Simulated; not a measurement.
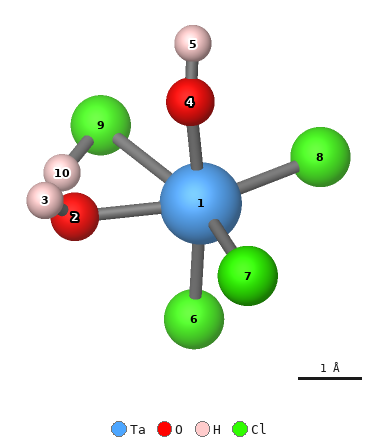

*The starting structure (ball-and-stick view, seen at a tilt; atoms are numbered from 1 in the order of the input). Sticks mark near contacts.*

Bond lengths as drawn: Cl–H 1.46 Å, Cl–Ta 2.30 to 2.83 Å, H–O 0.94 to 0.95 Å and O–Ta 1.86 to 2.05 Å.

**Molecular dynamics of TaH$_{3}$Cl$_{4}$O$_{2}$ (part 1 of 5)**

TaH$_{3}$Cl$_{4}$O$_{2}$, computed with RHF/def2-SVP.

It belongs to a series of runs on one base structure; here: dynamics from the highest image of the converged band. Figures and captions count atoms from 1; the log counts them from 0 in places.

**What the program printed**
```
Engine: dft, aarch64-unknown-linux-gnu
Functional definition: HF
  exchange = exact_x
  correlation = 0
1477 factors; integrals over basis functions are off by at most 3.2e-4 eV
mean field evaluation 1: about -55651.2556 eV, gradient 5.7e1 eV
mean field evaluation 2: about -55651.4615 eV, gradient 5.7e1 eV
mean field evaluation 4: about -55658.5162 eV, gradient 5.3e0 eV
mean field evaluation 8: about -55658.6128 eV, gradient 6.3e-1 eV
mean field -55658.61449102 eV, -2045.4163557812 hartree, gradient 6.2e-5 eV, S^2 0.000000; 0 other end points of the search recorded, 0 dependent functions left out
the calculation of the forces begins
reference -55658.61449102 eV, -2045.4163557812 hartree; 50, 50 occupied and 97, 97 virtual orbitals, 1477 factors
md step     0: t =     0.00 fs  T =   100.0 K  F+E_penalty+E_count = -55658.61449102 eV  E_kin = 0.103408 eV  conserved = -55658.51108303 eV  (40 SCF iters)
these checks for a lower state are left out or cut short: starts, cluster_reference, orbital_swaps, neighbouring_geometries, increment
1477 factors; integrals over basis functions are off by at most 3.2e-4 eV
mean field evaluation 16: about -55658.6048 eV, gradient 1.2e0 eV
mean field -55658.60878178 eV, -2045.4161459705 hartree, gradient 1.7e-5 eV, S^2 0.000000; 0 other end points of the search recorded, 0 dependent functions left out
the calculation of the forces begins
reference -55658.60878178 eV, -2045.4161459705 hartree; 50, 50 occupied and 97, 97 virtual orbitals, 1477 factors
md step     1: t =     0.50 fs  T =    94.6 K  F+E_penalty+E_count = -55658.60878178 eV  E_kin = 0.097845 eV  conserved = -55658.51093690 eV  (41 SCF iters)
[... from here on the SCF iterations and repeated set-up lines of each step are left out, up to the last step ...]
md step     2: t =     1.00 fs  T =    81.5 K  F+E_penalty+E_count = -55658.59462849 eV  E_kin = 0.084243 eV  conserved = -55658.51038567 eV  (41 SCF iters)
md step     3: t =     1.50 fs  T =    68.6 K  F+E_penalty+E_count = -55658.58068525 eV  E_kin = 0.070909 eV  conserved = -55658.50977599 eV  (41 SCF iters)
md step     4: t =     2.00 fs  T =    64.5 K  F+E_penalty+E_count = -55658.57623184 eV  E_kin = 0.066647 eV  conserved = -55658.50958524 eV  (41 SCF iters)
md step     5: t =     2.50 fs  T =    71.7 K  F+E_penalty+E_count = -55658.58414341 eV  E_kin = 0.074172 eV  conserved = -55658.50997163 eV  (41 SCF iters)
md step     6: t =     3.00 fs  T =    85.1 K  F+E_penalty+E_count = -55658.59859684 eV  E_kin = 0.087990 eV  conserved = -55658.51060677 eV  (41 SCF iters)
md step     7: t =     3.50 fs  T =    95.6 K  F+E_penalty+E_count = -55658.60984591 eV  E_kin = 0.098831 eV  conserved = -55658.51101491 eV  (41 SCF iters)
md step     8: t =     4.00 fs  T =    97.0 K  F+E_penalty+E_count = -55658.61132565 eV  E_kin = 0.100349 eV  conserved = -55658.51097646 eV  (41 SCF iters)
md step     9: t =     4.50 fs  T =    89.6 K  F+E_penalty+E_count = -55658.60320452 eV  E_kin = 0.092612 eV  conserved = -55658.51059223 eV  (41 SCF iters)
md step    10: t =     5.00 fs  T =    78.3 K  F+E_penalty+E_count = -55658.59111731 eV  E_kin = 0.081010 eV  conserved = -55658.51010705 eV  (41 SCF iters)
md step    11: t =     5.50 fs  T =    70.4 K  F+E_penalty+E_count = -55658.58249001 eV  E_kin = 0.072750 eV  conserved = -55658.50974038 eV  (42 SCF iters)
md step    12: t =     6.00 fs  T =    71.0 K  F+E_penalty+E_count = -55658.58304341 eV  E_kin = 0.073424 eV  conserved = -55658.50961950 eV  (42 SCF iters)
md step    13: t =     6.50 fs  T =    82.1 K  F+E_penalty+E_count = -55658.59468384 eV  E_kin = 0.084911 eV  conserved = -55658.50977282 eV  (42 SCF iters)
md step    14: t =     7.00 fs  T =   101.4 K  F+E_penalty+E_count = -55658.61501806 eV  E_kin = 0.104884 eV  conserved = -55658.51013392 eV  (41 SCF iters)
md step    15: t =     7.50 fs  T =   123.7 K  F+E_penalty+E_count = -55658.63846860 eV  E_kin = 0.127928 eV  conserved = -55658.51054042 eV  (41 SCF iters)
md step    16: t =     8.00 fs  T =   143.3 K  F+E_penalty+E_count = -55658.65893319 eV  E_kin = 0.148176 eV  conserved = -55658.51075708 eV  (41 SCF iters)
md step    17: t =     8.50 fs  T =   157.5 K  F+E_penalty+E_count = -55658.67348054 eV  E_kin = 0.162904 eV  conserved = -55658.51057701 eV  (42 SCF iters)
md step    18: t =     9.00 fs  T =   169.6 K  F+E_penalty+E_count = -55658.68538836 eV  E_kin = 0.175375 eV  conserved = -55658.51001332 eV  (41 SCF iters)
md step    19: t =     9.50 fs  T =   187.8 K  F+E_penalty+E_count = -55658.70368438 eV  E_kin = 0.194251 eV  conserved = -55658.50943353 eV  (42 SCF iters)
md step    20: t =    10.00 fs  T =   220.6 K  F+E_penalty+E_count = -55658.73750638 eV  E_kin = 0.228121 eV  conserved = -55658.50938521 eV  (41 SCF iters)
md step    21: t =    10.50 fs  T =   268.8 K  F+E_penalty+E_count = -55658.78809249 eV  E_kin = 0.277936 eV  conserved = -55658.51015651 eV  (41 SCF iters)
md step    22: t =    11.00 fs  T =   322.2 K  F+E_penalty+E_count = -55658.84474772 eV  E_kin = 0.333214 eV  conserved = -55658.51153413 eV  (41 SCF iters)
md step    23: t =    11.50 fs  T =   362.9 K  F+E_penalty+E_count = -55658.88825246 eV  E_kin = 0.375274 eV  conserved = -55658.51297827 eV  (41 SCF iters)
md step    24: t =    12.00 fs  T =   372.8 K  F+E_penalty+E_count = -55658.89937124 eV  E_kin = 0.385548 eV  conserved = -55658.51382312 eV  (41 SCF iters)
md step    25: t =    12.50 fs  T =   344.2 K  F+E_penalty+E_count = -55658.86928219 eV  E_kin = 0.355957 eV  conserved = -55658.51332541 eV  (41 SCF iters)
md step    26: t =    13.00 fs  T =   289.0 K  F+E_penalty+E_count = -55658.81005101 eV  E_kin = 0.298898 eV  conserved = -55658.51115281 eV  (41 SCF iters)
md step    27: t =    13.50 fs  T =   240.7 K  F+E_penalty+E_count = -55658.75732851 eV  E_kin = 0.248866 eV  conserved = -55658.50846244 eV  (41 SCF iters)
md step    28: t =    14.00 fs  T =   235.9 K  F+E_penalty+E_count = -55658.75165520 eV  E_kin = 0.243979 eV  conserved = -55658.50767645 eV  (41 SCF iters)
md step    29: t =    14.50 fs  T =   284.9 K  F+E_penalty+E_count = -55658.80433183 eV  E_kin = 0.294585 eV  conserved = -55658.50974634 eV  (41 SCF iters)
md step    30: t =    15.00 fs  T =   359.7 K  F+E_penalty+E_count = -55658.88475493 eV  E_kin = 0.371976 eV  conserved = -55658.51277916 eV  (40 SCF iters)
md step    31: t =    15.50 fs  T =   417.9 K  F+E_penalty+E_count = -55658.94668661 eV  E_kin = 0.432189 eV  conserved = -55658.51449727 eV  (40 SCF iters)
md step    32: t =    16.00 fs  T =   432.5 K  F+E_penalty+E_count = -55658.96154938 eV  E_kin = 0.447212 eV  conserved = -55658.51433695 eV  (40 SCF iters)
md step    33: t =    16.50 fs  T =   402.3 K  F+E_penalty+E_count = -55658.92892935 eV  E_kin = 0.415990 eV  conserved = -55658.51293984 eV  (40 SCF iters)
md step    34: t =    17.00 fs  T =   345.6 K  F+E_penalty+E_count = -55658.86851434 eV  E_kin = 0.357391 eV  conserved = -55658.51112361 eV  (40 SCF iters)
md step    35: t =    17.50 fs  T =   288.3 K  F+E_penalty+E_count = -55658.80764724 eV  E_kin = 0.298086 eV  conserved = -55658.50956121 eV  (41 SCF iters)
md step    36: t =    18.00 fs  T =   253.1 K  F+E_penalty+E_count = -55658.77040168 eV  E_kin = 0.261675 eV  conserved = -55658.50872694 eV  (41 SCF iters)
md step    37: t =    18.50 fs  T =   252.6 K  F+E_penalty+E_count = -55658.76990860 eV  E_kin = 0.261171 eV  conserved = -55658.50873807 eV  (41 SCF iters)
md step    38: t =    19.00 fs  T =   287.2 K  F+E_penalty+E_count = -55658.80630618 eV  E_kin = 0.296973 eV  conserved = -55658.50933339 eV  (42 SCF iters)
md step    39: t =    19.50 fs  T =   348.4 K  F+E_penalty+E_count = -55658.87042961 eV  E_kin = 0.360252 eV  conserved = -55658.51017745 eV  (42 SCF iters)
md step    40: t =    20.00 fs  T =   423.3 K  F+E_penalty+E_count = -55658.94887771 eV  E_kin = 0.437698 eV  conserved = -55658.51117937 eV  (41 SCF iters)
md step    41: t =    20.50 fs  T =   496.5 K  F+E_penalty+E_count = -55659.02588420 eV  E_kin = 0.513416 eV  conserved = -55658.51246823 eV  (41 SCF iters)
md step    42: t =    21.00 fs  T =   549.6 K  F+E_penalty+E_count = -55659.08231238 eV  E_kin = 0.568305 eV  conserved = -55658.51400691 eV  (41 SCF iters)
md step    43: t =    21.50 fs  T =   563.1 K  F+E_penalty+E_count = -55659.09739213 eV  E_kin = 0.582312 eV  conserved = -55658.51507983 eV  (41 SCF iters)
md step    44: t =    22.00 fs  T =   527.9 K  F+E_penalty+E_count = -55659.06016970 eV  E_kin = 0.545908 eV  conserved = -55658.51426124 eV  (41 SCF iters)
md step    45: t =    22.50 fs  T =   462.6 K  F+E_penalty+E_count = -55658.98927138 eV  E_kin = 0.478359 eV  conserved = -55658.51091207 eV  (41 SCF iters)
md step    46: t =    23.00 fs  T =   416.4 K  F+E_penalty+E_count = -55658.93810055 eV  E_kin = 0.430582 eV  conserved = -55658.50751858 eV  (41 SCF iters)
md step    47: t =    23.50 fs  T =   433.6 K  F+E_penalty+E_count = -55658.95646363 eV  E_kin = 0.448405 eV  conserved = -55658.50805899 eV  (42 SCF iters)
md step    48: t =    24.00 fs  T =   506.6 K  F+E_penalty+E_count = -55659.03609686 eV  E_kin = 0.523895 eV  conserved = -55658.51220172 eV  (41 SCF iters)
md step    49: t =    24.50 fs  T =   580.5 K  F+E_penalty+E_count = -55659.11579844 eV  E_kin = 0.600280 eV  conserved = -55658.51551798 eV  (41 SCF iters)
md step    50: t =    25.00 fs  T =   606.9 K  F+E_penalty+E_count = -55659.14308079 eV  E_kin = 0.627587 eV  conserved = -55658.51549396 eV  (42 SCF iters)
md step    51: t =    25.50 fs  T =   580.0 K  F+E_penalty+E_count = -55659.11296214 eV  E_kin = 0.599745 eV  conserved = -55658.51321738 eV  (41 SCF iters)
md step    52: t =    26.00 fs  T =   526.7 K  F+E_penalty+E_count = -55659.05553397 eV  E_kin = 0.544637 eV  conserved = -55658.51089704 eV  (41 SCF iters)
md step    53: t =    26.50 fs  T =   478.1 K  F+E_penalty+E_count = -55659.00416775 eV  E_kin = 0.494392 eV  conserved = -55658.50977584 eV  (41 SCF iters)
md step    54: t =    27.00 fs  T =   451.0 K  F+E_penalty+E_count = -55658.97602431 eV  E_kin = 0.466327 eV  conserved = -55658.50969682 eV  (41 SCF iters)
md step    55: t =    27.50 fs  T =   447.7 K  F+E_penalty+E_count = -55658.97286852 eV  E_kin = 0.462969 eV  conserved = -55658.50989940 eV  (41 SCF iters)
md step    56: t =    28.00 fs  T =   465.7 K  F+E_penalty+E_count = -55658.99152045 eV  E_kin = 0.481566 eV  conserved = -55658.50995402 eV  (41 SCF iters)
md step    57: t =    28.50 fs  T =   503.2 K  F+E_penalty+E_count = -55659.03037617 eV  E_kin = 0.520364 eV  conserved = -55658.51001266 eV  (41 SCF iters)
md step    58: t =    29.00 fs  T =   558.1 K  F+E_penalty+E_count = -55659.08766658 eV  E_kin = 0.577153 eV  conserved = -55658.51051320 eV  (41 SCF iters)
md step    59: t =    29.50 fs  T =   622.4 K  F+E_penalty+E_count = -55659.15540984 eV  E_kin = 0.643639 eV  conserved = -55658.51177084 eV  (42 SCF iters)
md step    60: t =    30.00 fs  T =   678.7 K  F+E_penalty+E_count = -55659.21537074 eV  E_kin = 0.701801 eV  conserved = -55658.51357010 eV  (41 SCF iters)
md step    61: t =    30.50 fs  T =   704.5 K  F+E_penalty+E_count = -55659.24334441 eV  E_kin = 0.728532 eV  conserved = -55658.51481240 eV  (42 SCF iters)
md step    62: t =    31.00 fs  T =   688.7 K  F+E_penalty+E_count = -55659.22607608 eV  E_kin = 0.712194 eV  conserved = -55658.51388254 eV  (42 SCF iters)
md step    63: t =    31.50 fs  T =   650.3 K  F+E_penalty+E_count = -55659.18313024 eV  E_kin = 0.672438 eV  conserved = -55658.51069256 eV  (42 SCF iters)
md step    64: t =    32.00 fs  T =   634.0 K  F+E_penalty+E_count = -55659.16406946 eV  E_kin = 0.655613 eV  conserved = -55658.50845664 eV  (41 SCF iters)
md step    65: t =    32.50 fs  T =   668.7 K  F+E_penalty+E_count = -55659.20163955 eV  E_kin = 0.691508 eV  conserved = -55658.51013192 eV  (41 SCF iters)
md step    66: t =    33.00 fs  T =   733.7 K  F+E_penalty+E_count = -55659.27223690 eV  E_kin = 0.758696 eV  conserved = -55658.51354063 eV  (41 SCF iters)
md step    67: t =    33.50 fs  T =   783.5 K  F+E_penalty+E_count = -55659.32512868 eV  E_kin = 0.810228 eV  conserved = -55658.51490019 eV  (40 SCF iters)
md step    68: t =    34.00 fs  T =   794.3 K  F+E_penalty+E_count = -55659.33536084 eV  E_kin = 0.821354 eV  conserved = -55658.51400660 eV  (41 SCF iters)
md step    69: t =    34.50 fs  T =   771.8 K  F+E_penalty+E_count = -55659.31081889 eV  E_kin = 0.798112 eV  conserved = -55658.51270698 eV  (42 SCF iters)
md step    70: t =    35.00 fs  T =   731.6 K  F+E_penalty+E_count = -55659.26839143 eV  E_kin = 0.756577 eV  conserved = -55658.51181473 eV  (42 SCF iters)
md step    71: t =    35.50 fs  T =   686.7 K  F+E_penalty+E_count = -55659.22114489 eV  E_kin = 0.710124 eV  conserved = -55658.51102047 eV  (41 SCF iters)
md step    72: t =    36.00 fs  T =   648.9 K  F+E_penalty+E_count = -55659.18110399 eV  E_kin = 0.671005 eV  conserved = -55658.51009867 eV  (41 SCF iters)
md step    73: t =    36.50 fs  T =   631.2 K  F+E_penalty+E_count = -55659.16199465 eV  E_kin = 0.652682 eV  conserved = -55658.50931225 eV  (41 SCF iters)
md step    74: t =    37.00 fs  T =   644.3 K  F+E_penalty+E_count = -55659.17534491 eV  E_kin = 0.666215 eV  conserved = -55658.50913023 eV  (42 SCF iters)
md step    75: t =    37.50 fs  T =   690.0 K  F+E_penalty+E_count = -55659.22342854 eV  E_kin = 0.713505 eV  conserved = -55658.50992351 eV  (42 SCF iters)
md step    76: t =    38.00 fs  T =   756.3 K  F+E_penalty+E_count = -55659.29383201 eV  E_kin = 0.782085 eV  conserved = -55658.51174694 eV  (41 SCF iters)
md step    77: t =    38.50 fs  T =   817.5 K  F+E_penalty+E_count = -55659.35941962 eV  E_kin = 0.845382 eV  conserved = -55658.51403731 eV  (41 SCF iters)
md step    78: t =    39.00 fs  T =   844.1 K  F+E_penalty+E_count = -55659.38817417 eV  E_kin = 0.872829 eV  conserved = -55658.51534536 eV  (41 SCF iters)
md step    79: t =    39.50 fs  T =   823.4 K  F+E_penalty+E_count = -55659.36544270 eV  E_kin = 0.851454 eV  conserved = -55658.51398844 eV  (42 SCF iters)
md step    80: t =    40.00 fs  T =   779.4 K  F+E_penalty+E_count = -55659.31640490 eV  E_kin = 0.805974 eV  conserved = -55658.51043115 eV  (41 SCF iters)
md step    81: t =    40.50 fs  T =   761.1 K  F+E_penalty+E_count = -55659.29541492 eV  E_kin = 0.787004 eV  conserved = -55658.50841068 eV  (41 SCF iters)
md step    82: t =    41.00 fs  T =   795.3 K  F+E_penalty+E_count = -55659.33265730 eV  E_kin = 0.822385 eV  conserved = -55658.51027252 eV  (41 SCF iters)
md step    83: t =    41.50 fs  T =   859.7 K  F+E_penalty+E_count = -55659.40233295 eV  E_kin = 0.889035 eV  conserved = -55658.51329823 eV  (40 SCF iters)
md step    84: t =    42.00 fs  T =   912.8 K  F+E_penalty+E_count = -55659.45837659 eV  E_kin = 0.943894 eV  conserved = -55658.51448246 eV  (41 SCF iters)
md step    85: t =    42.50 fs  T =   931.8 K  F+E_penalty+E_count = -55659.47769140 eV  E_kin = 0.963595 eV  conserved = -55658.51409594 eV  (41 SCF iters)
md step    86: t =    43.00 fs  T =   916.5 K  F+E_penalty+E_count = -55659.46098679 eV  E_kin = 0.947689 eV  conserved = -55658.51329801 eV  (41 SCF iters)
md step    87: t =    43.50 fs  T =   875.7 K  F+E_penalty+E_count = -55659.41784948 eV  E_kin = 0.905531 eV  conserved = -55658.51231886 eV  (41 SCF iters)
md step    88: t =    44.00 fs  T =   823.1 K  F+E_penalty+E_count = -55659.36221149 eV  E_kin = 0.851130 eV  conserved = -55658.51108161 eV  (41 SCF iters)
md step    89: t =    44.50 fs  T =   776.2 K  F+E_penalty+E_count = -55659.31245033 eV  E_kin = 0.802618 eV  conserved = -55658.50983224 eV  (41 SCF iters)
md step    90: t =    45.00 fs  T =   752.7 K  F+E_penalty+E_count = -55659.28737848 eV  E_kin = 0.778353 eV  conserved = -55658.50902548 eV  (41 SCF iters)
md step    91: t =    45.50 fs  T =   764.0 K  F+E_penalty+E_count = -55659.29914396 eV  E_kin = 0.790081 eV  conserved = -55658.50906323 eV  (41 SCF iters)
md step    92: t =    46.00 fs  T =   809.2 K  F+E_penalty+E_count = -55659.34692784 eV  E_kin = 0.836766 eV  conserved = -55658.51016171 eV  (41 SCF iters)
md step    93: t =    46.50 fs  T =   872.0 K  F+E_penalty+E_count = -55659.41390730 eV  E_kin = 0.901710 eV  conserved = -55658.51219763 eV  (42 SCF iters)
md step    94: t =    47.00 fs  T =   924.2 K  F+E_penalty+E_count = -55659.47010408 eV  E_kin = 0.955693 eV  conserved = -55658.51441069 eV  (41 SCF iters)
md step    95: t =    47.50 fs  T =   937.9 K  F+E_penalty+E_count = -55659.48515795 eV  E_kin = 0.969887 eV  conserved = -55658.51527139 eV  (41 SCF iters)
md step    96: t =    48.00 fs  T =   906.8 K  F+E_penalty+E_count = -55659.45119327 eV  E_kin = 0.937709 eV  conserved = -55658.51348435 eV  (41 SCF iters)
md step    97: t =    48.50 fs  T =   859.7 K  F+E_penalty+E_count = -55659.39919605 eV  E_kin = 0.888988 eV  conserved = -55658.51020794 eV  (41 SCF iters)
md step    98: t =    49.00 fs  T =   842.0 K  F+E_penalty+E_count = -55659.37953194 eV  E_kin = 0.870725 eV  conserved = -55658.50880700 eV  (41 SCF iters)
md step    99: t =    49.50 fs  T =   874.6 K  F+E_penalty+E_count = -55659.41469450 eV  E_kin = 0.904381 eV  conserved = -55658.51031384 eV  (41 SCF iters)
md step   100: t =    50.00 fs  T =   939.5 K  F+E_penalty+E_count = -55659.48403502 eV  E_kin = 0.971513 eV  conserved = -55658.51252219 eV  (40 SCF iters)
md step   101: t =    50.50 fs  T =  1004.2 K  F+E_penalty+E_count = -55659.55246927 eV  E_kin = 1.038417 eV  conserved = -55658.51405235 eV  (41 SCF iters)
md step   102: t =    51.00 fs  T =  1042.3 K  F+E_penalty+E_count = -55659.59263823 eV  E_kin = 1.077827 eV  conserved = -55658.51481095 eV  (41 SCF iters)
md step   103: t =    51.50 fs  T =  1039.8 K  F+E_penalty+E_count = -55659.58973275 eV  E_kin = 1.075252 eV  conserved = -55658.51448034 eV  (41 SCF iters)
md step   104: t =    52.00 fs  T =   999.3 K  F+E_penalty+E_count = -55659.54639863 eV  E_kin = 1.033398 eV  conserved = -55658.51300062 eV  (41 SCF iters)
md step   105: t =    52.50 fs  T =   940.3 K  F+E_penalty+E_count = -55659.48338365 eV  E_kin = 0.972364 eV  conserved = -55658.51102009 eV  (42 SCF iters)
md step   106: t =    53.00 fs  T =   890.3 K  F+E_penalty+E_count = -55659.43001711 eV  E_kin = 0.920631 eV  conserved = -55658.50938612 eV  (41 SCF iters)
md step   107: t =    53.50 fs  T =   872.7 K  F+E_penalty+E_count = -55659.41109748 eV  E_kin = 0.902407 eV  conserved = -55658.50869097 eV  (41 SCF iters)
md step   108: t =    54.00 fs  T =   897.4 K  F+E_penalty+E_count = -55659.43716213 eV  E_kin = 0.927943 eV  conserved = -55658.50921923 eV  (41 SCF iters)
md step   109: t =    54.50 fs  T =   956.2 K  F+E_penalty+E_count = -55659.49975310 eV  E_kin = 0.988774 eV  conserved = -55658.51097883 eV  (41 SCF iters)
md step   110: t =    55.00 fs  T =  1023.3 K  F+E_penalty+E_count = -55659.57173741 eV  E_kin = 1.058191 eV  conserved = -55658.51354660 eV  (41 SCF iters)
md step   111: t =    55.50 fs  T =  1063.1 K  F+E_penalty+E_count = -55659.61504240 eV  E_kin = 1.099290 eV  conserved = -55658.51575228 eV  (41 SCF iters)
md step   112: t =    56.00 fs  T =  1048.0 K  F+E_penalty+E_count = -55659.59956781 eV  E_kin = 1.083753 eV  conserved = -55658.51581488 eV  (41 SCF iters)
md step   113: t =    56.50 fs  T =   982.7 K  F+E_penalty+E_count = -55659.52911789 eV  E_kin = 1.016213 eV  conserved = -55658.51290500 eV  (41 SCF iters)
md step   114: t =    57.00 fs  T =   910.4 K  F+E_penalty+E_count = -55659.45060349 eV  E_kin = 0.941463 eV  conserved = -55658.50914070 eV  (41 SCF iters)
md step   115: t =    57.50 fs  T =   883.5 K  F+E_penalty+E_count = -55659.42152068 eV  E_kin = 0.913571 eV  conserved = -55658.50794976 eV  (41 SCF iters)
md step   116: t =    58.00 fs  T =   919.8 K  F+E_penalty+E_count = -55659.46099904 eV  E_kin = 0.951121 eV  conserved = -55658.50987847 eV  (41 SCF iters)
md step   117: t =    58.50 fs  T =   993.3 K  F+E_penalty+E_count = -55659.54007642 eV  E_kin = 1.027180 eV  conserved = -55658.51289653 eV  (41 SCF iters)
md step   118: t =    59.00 fs  T =  1059.1 K  F+E_penalty+E_count = -55659.61031784 eV  E_kin = 1.095183 eV  conserved = -55658.51513497 eV  (41 SCF iters)
md step   119: t =    59.50 fs  T =  1081.6 K  F+E_penalty+E_count = -55659.63399458 eV  E_kin = 1.118429 eV  conserved = -55658.51556592 eV  (41 SCF iters)
```

Time and hardware: the run behind this (10 atoms in its input) took 7.1 min (wall time) on 4 threads of Arm Neoverse V2, with a peak memory of 0.47 GiB. The command was `dft run input.yaml --threads 4 --pin off --max-ram 5120MiB --backend cpu --events-out ev --progress --plain --runs-dir out`. The host was shared, so the time is rough. The program was a development build.
